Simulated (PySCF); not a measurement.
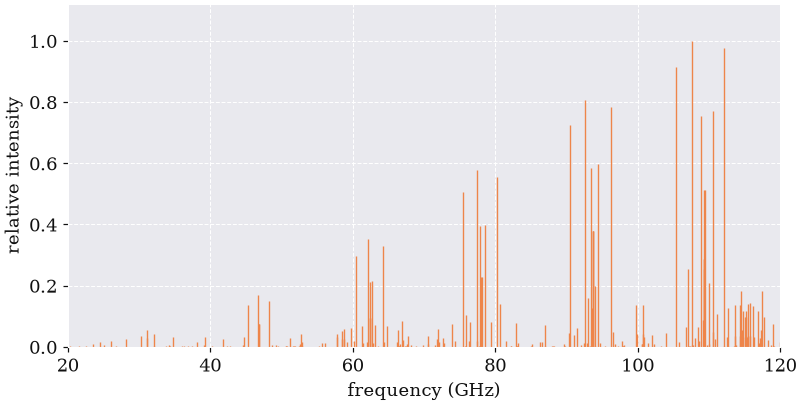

Simulated rotational absorption lines between 20 and 120 GHz at 20 K: rigid rotor with the equilibrium constants and dipole of one optimised conformer (PBE0-D3(BJ)/def2-SVP, PySCF), commonest isotopes; no centrifugal distortion, hyperfine structure, internal rotation or nuclear-spin weights; lines within 1 MHz of each other are summed.

### Which molecule gives this spectrum?
A. C₃H₅B, SMILES BC#CC
B. C₃H₅FS, SMILES C[C@@H]1S[C@@H]1F
C. C₄H₆O, SMILES COC1C=C1
D. BNH₆O, SMILES [NH3+][BH2-]O

Option D. Rotational constants A, B, C = 30.83, 8.278, 7.316 GHz, |μa|, |μb|, |μc| = 4.18, 2.55, 1.37 D.

Known limits of this run: coarse grid, loose stop and no frequency check, small forces are noise and the end may be a saddle.

Run times: 4 timed runs behind this (PBE0-D3(BJ)/def2-SVP geometry optimisation; inputs of 9 to 11 atoms) took 6.3 to 23 s of wall time each, on one thread (processor not recorded).
